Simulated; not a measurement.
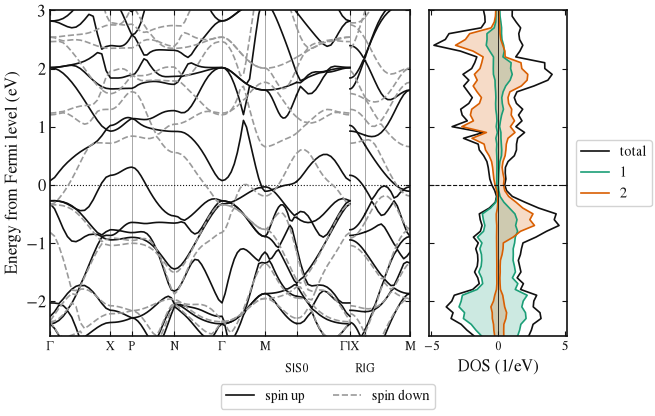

Band structure and density of states. Energies are counted from the Fermi level. The partial curves are projected on Löwdin-orthogonalised atomic shells. Spin-down states are drawn negative.

Structure: Ca$_{2}$ZrN$_{2}$, space group I4/mmm (No. 139), 5 atoms in the cell; a = 5.38 Å, b = 5.38 Å, c = 5.38 Å, α = 131.51°, β = 131.51°, γ = 71.01°.

Method: DFT PBE, scalar-relativistic, plane waves, PAW, spin-polarised, 12×12×12 k mesh, 420 eV cutoff.

Q: Assign each number in the legend. The candidates: N 2p, Zr 4d.

A: 1 is N 2p; 2 is Zr 4d.

Q: Metal, semiconductor or insulator?

A: A metal: bands cross the Fermi level along this path.

The structure is an invented one, so it need not be a known or stable phase.

The run behind this (5 atoms in its input, 3 SCF iterations) needed 64 s (wall time) on one thread of AMD EPYC 9R45 (Zen 5), with a peak memory of 0.94 GiB. The host was shared with other jobs. The program was a development build.
